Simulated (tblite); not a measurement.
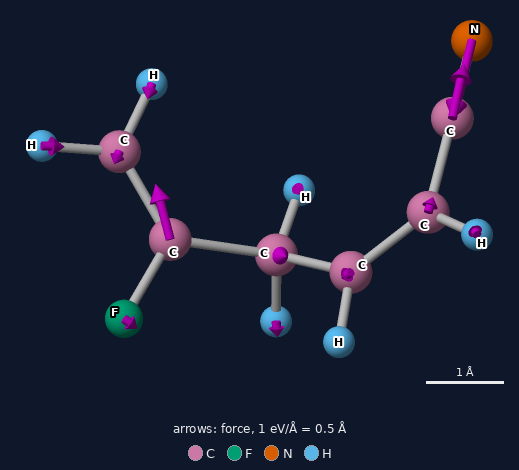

Starting geometry of C₆H₆FN with the computed forces as purple arrows. Style: ball-and-stick. Shown at a tilt.

Computed with GFN2-xTB geometry optimisation, gas phase (tblite). 

Is this structure relaxed? If not, where do the atoms go?

It isn't relaxed: the largest force vector, on the N atom, is 2.38 eV/Å. The final displacements have little in common with the starting forces (cosine between the two patterns 0.16). The energy falls by 0.111 eV in 59 geometry steps. The largest move after the best rigid fit is that of the F atom, 0.19 Å. By element the largest moves are F 0.19 Å, H 0.18 Å, N 0.16 Å, C 0.10 Å. Some distances before and after: C–H 1.096 → 1.075 Å, C–N 1.166 → 1.147 Å, C–C 1.334 → 1.317 Å, C–C 1.424 → 1.409 Å. Bond angles that change, for instance: F–C–C 118.0° → 112.6°, C–C–C 124.1° → 127.5°, C–C–C 127.2° → 124.3°. Cost: 0.29 s on 1 thread of Arm Neoverse V1 (shared host).
